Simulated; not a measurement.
**What a change does: single-point calculation on Y**

System: Y (Fm-3m, 1 atom in the cell).
Method of the first run: DFT PBE, scalar-relativistic, plane waves, PAW, no spin polarisation.

The structure was built on a prototype by a generator; it need not be a known phase. Text and figures count atoms from 1; the logs count them from 0 in places.

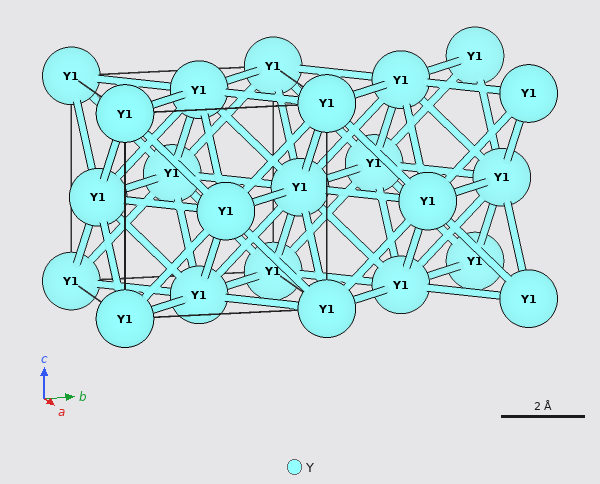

Fig. 1: The input geometry (ball-and-stick view of the cell 4 times as large as that of the calculation, set on its symmetry axes, repeated 1 × 2 × 1, seen slightly off an axis; atoms are numbered from 1 in the order of the input). Near neighbours in the crystal (not all of them lie inside the picture): Y has 12 Y at 3.60 Å.

**The input, the first run**
```yaml
crystal:
  lattice:
    - [0.0, 2.5429267497, 2.5429267497]
    - [2.5429267497, 0.0, 2.5429267497]
    - [2.5429267497, 2.5429267497, 0.0]
  atoms:
    - { symbol: "Y", position: [0.0, 0.0, 0.0] }
basis:
  ecutwfc: 600
  ecutrho_ratio: 5
kpoints:
  mp_grid: { grid: [6, 6, 6] }
hamiltonian:
  xc: pbe
scf:
  occupations: { method: gaussian, width: 0.05 }
output:
  forces: true
  stress: true
  eigenvalues: true
```

Hardware: 2 threads of an x86-64 CPU, shared host.

**Output, shortened to warnings, some set-up lines, iterations and results (the first run)**
```
Basis set: ecut = 600 eV, 1067 PW (Γ), exchange–correlation on 72×72×72 points (8 copies of the dense FFT grid, shifted against one another)
Symmetry: 48 space group operations
k-points: 16 of 216
Initial density: superposition of atomic densities (neutral atoms: chi_scale 0, normalization atom), corrected by the library's trained network
[...]
SCF iter   1: F=—  HF=-3848.647050 eV  |F-HF|=—  |Δ(HF+E_count)|=         —  Δρ=3.17e-3  dr2=4.26e-3  ethr=1.77e-3  ⟨swp⟩=5.4  Hψ=955  notcnv=0
SCF iter   2: F=—  HF=-3848.646409 eV  |F-HF|=—  |Δ(HF+E_count)|=   6.41e-4  Δρ=1.30e-3  dr2=6.40e-4  ethr=3.88e-5  ⟨swp⟩=1.4  Hψ=295  notcnv=0
SCF iter   3: F=—  HF=-3848.646362 eV  |F-HF|=—  |Δ(HF+E_count)|=   4.75e-5  Δρ=1.08e-4  dr2=2.68e-6  ethr=5.82e-6  ⟨swp⟩=1.3  Hψ=159  notcnv=0
SCF iter   4: F=—  HF=-3848.646365 eV  |F-HF|=—  |Δ(HF+E_count)|=   3.29e-6  Δρ=4.15e-5  dr2=5.94e-7  ethr=2.43e-8  ⟨swp⟩=2.0  Hψ=242  notcnv=0
SCF iter   5: F=-3848.646365 eV  HF=-3848.646365 eV  |F-HF|=1.95e-8  |Δ(HF+E_count)|=   2.60e-7  Δρ=1.28e-5  dr2=4.23e-8  ethr=5.40e-9  ⟨swp⟩=2.5  Hψ=241  notcnv=0
SCF iter   6: F=-3848.646365 eV  HF=-3848.646365 eV  |F-HF|=1.29e-10  |Δ(HF+E_count)|=   5.04e-9  Δρ=1.27e-6  dr2=4.12e-10  ethr=3.85e-10  ⟨swp⟩=3.1  Hψ=610  notcnv=0
SCF 1 converged in 6 iterations: F = -3848.646365 eV  dr2 = 4.12e-10
SCF converged after 6 iterations
Free energy (F): -3848.646365 eV
Harris-Foulkes:  -3848.646365 eV  (|F-HF|=1.29e-10)
Internal energy: -3848.642308 eV  (E = F + TS)
E sigma→0 (E₀):  -3848.644337 eV
Entropy (-TS):   -0.004056 eV (-4.056 meV/atom)
Fermi energy:    9.384598 eV
--- Per-component energies (eV) ---
  E_band       = -121.581077
  E_kinetic    = 304.500538
  E_local      = -615.002532  (includes V_loc(G=0)·N_el)
  E_nonlocal   = 50.238535
  E_hartree    = 195.200989
  E_xc         = -172.848754
  E_vxc        = -198.429190  (∫ρ·V_xc dr)
  E_paw        = -2825.369591  (= ΣΔE_a)
  E_vpaw       = -53.289930  (= ΣTr[D̂ρ^β])
  E_aug_tail   = 0.000001  (compensation charges beyond the density's cutoff)
  E_ewald      = -785.361494
  E_smearing   = -0.004056  (= −TS)
  E_closure    = 0.000000  (closes the sum)
  Σ components = -3848.646365   (vs F -3848.646365, Δ=0.00e0)
--- Forces (eV/Å), atoms counted from 1 ---
  atom   1  Y     -0.00000000    -0.00000000     0.00000000
  max |Σ_I F_I| component: 1.34e-32 eV/Å
--- Stress (GPa, compression-positive) ---
       -0.673428      -0.000000      -0.000000
       -0.000000      -0.673428       0.000000
        0.000000      -0.000000      -0.673428
  P = ⅓ Tr σ = -0.6734 GPa (-6.734 kbar)
```

For the second run the input was changed thus:
```diff
-    - [0.0, 2.5429267497, 2.5429267497]
-    - [2.5429267497, 0.0, 2.5429267497]
-    - [2.5429267497, 2.5429267497, 0.0]
+    - [0.0, 2.5478579987, 2.5478579987]
+    - [2.5478579987, 0.0, 2.5478579987]
+    - [2.5478579987, 2.5478579987, 0.0]
```

Predict how the results change.

With the same functional and potentials, the second run lies 0.9 meV per atom higher. The pressure goes from −0.67 to −0.87 GPa. The volume per atom goes from 32.89 to 33.08 Å³. The cell is scaled evenly with the atoms at fixed fractional positions, so −ΔP/Δ ln V estimates the bulk modulus midway between the two volumes: about 34 GPa. The number of SCF iterations is the same.

**Output, shortened to warnings, some set-up lines, iterations and results (the second run)**
```
Basis set: ecut = 600 eV, 1067 PW (Γ), exchange–correlation on 72×72×72 points (8 copies of the dense FFT grid, shifted against one another)
Symmetry: 48 space group operations
k-points: 16 of 216
Initial density: superposition of atomic densities (neutral atoms: chi_scale 0, normalization atom), corrected by the library's trained network
[...]
SCF iter   1: F=—  HF=-3848.646024 eV  |F-HF|=—  |Δ(HF+E_count)|=         —  Δρ=3.09e-3  dr2=4.07e-3  ethr=1.77e-3  ⟨swp⟩=5.5  Hψ=950  notcnv=0
SCF iter   2: F=—  HF=-3848.645468 eV  |F-HF|=—  |Δ(HF+E_count)|=   5.55e-4  Δρ=1.26e-3  dr2=5.97e-4  ethr=3.70e-5  ⟨swp⟩=1.3  Hψ=293  notcnv=0
SCF iter   3: F=—  HF=-3848.645441 eV  |F-HF|=—  |Δ(HF+E_count)|=   2.68e-5  Δρ=1.11e-4  dr2=2.94e-6  ethr=5.42e-6  ⟨swp⟩=1.4  Hψ=162  notcnv=0
SCF iter   4: F=—  HF=-3848.645442 eV  |F-HF|=—  |Δ(HF+E_count)|=   6.23e-7  Δρ=5.18e-5  dr2=9.75e-7  ethr=2.67e-8  ⟨swp⟩=2.0  Hψ=242  notcnv=0
SCF iter   5: F=-3848.645441 eV  HF=-3848.645442 eV  |F-HF|=6.61e-8  |Δ(HF+E_count)|=   4.13e-7  Δρ=1.76e-5  dr2=9.68e-8  ethr=8.87e-9  ⟨swp⟩=2.6  Hψ=243  notcnv=0
SCF iter   6: F=-3848.645441 eV  HF=-3848.645441 eV  |F-HF|=4.47e-10  |Δ(HF+E_count)|=   3.18e-8  Δρ=1.70e-6  dr2=8.37e-10  ethr=8.80e-10  ⟨swp⟩=3.1  Hψ=611  notcnv=0
SCF 1 converged in 6 iterations: F = -3848.645441 eV  dr2 = 8.37e-10
SCF converged after 6 iterations
Free energy (F): -3848.645441 eV
Harris-Foulkes:  -3848.645441 eV  (|F-HF|=4.47e-10)
Internal energy: -3848.641065 eV  (E = F + TS)
E sigma→0 (E₀):  -3848.643253 eV
Entropy (-TS):   -0.004376 eV (-4.376 meV/atom)
Fermi energy:    9.317475 eV
--- Per-component energies (eV) ---
  E_band       = -122.421185
  E_kinetic    = 304.386739
  E_local      = -617.101747  (includes V_loc(G=0)·N_el)
  E_nonlocal   = 50.220650
  E_hartree    = 195.861595
  E_xc         = -172.803817
  E_vxc        = -198.367660  (∫ρ·V_xc dr)
  E_paw        = -2825.363019  (= ΣΔE_a)
  E_vpaw       = -53.281651  (= ΣTr[D̂ρ^β])
  E_aug_tail   = 0.000001  (compensation charges beyond the density's cutoff)
  E_ewald      = -783.841467
  E_smearing   = -0.004376  (= −TS)
  E_closure    = -0.000000  (closes the sum)
  Σ components = -3848.645441   (vs F -3848.645441, Δ=0.00e0)
--- Forces (eV/Å), atoms counted from 1 ---
  atom   1  Y     -0.00000000    -0.00000000     0.00000000
  max |Σ_I F_I| component: 6.98e-32 eV/Å
--- Stress (GPa, compression-positive) ---
       -0.869267       0.000000      -0.000000
        0.000000      -0.869267       0.000000
       -0.000000       0.000000      -0.869267
  P = ⅓ Tr σ = -0.8693 GPa (-8.693 kbar)
```

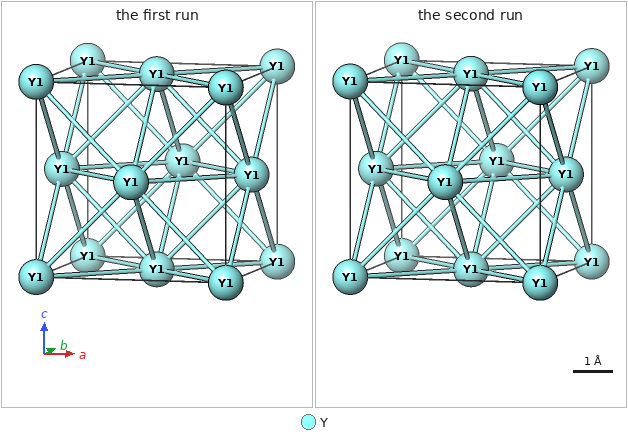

Fig. 2: The two input geometries at one scale (ball-and-stick view of the cell 4 times as large as that of the calculation, set on its symmetry axes, seen slightly off an axis). No atom moves by more than 0.005 Å relative to the cell. Cell: a = b = c 5.086 → 5.096 Å (+0.2 %). Volume +0.6 %. Among the contacts that change: Y1–Y1 3.596 → 3.603 Å.

**The two runs side by side**

```tsv
quantity	the first run	the second run
outcome	converged	converged
free energy per atom (eV)	−3848.6464	−3848.6454
energy per atom, smearing taken to zero (eV)	−3848.6443	−3848.6433
gap on the mesh (eV)	0.00	0.00
pressure (GPa)	−0.67	−0.87
volume per atom (Å³)	32.89	33.08
largest force (eV/Å)	0.000	0.000
SCF iterations	6	6
irreducible k-points	16	16
plane waves at Γ	1067	1067
```

Timing: of two timed runs behind this (PBE single point), the shorter took 0.42 s of wall time and the longer 0.44 s, on 2 threads (processor not recorded). The program was a development build.
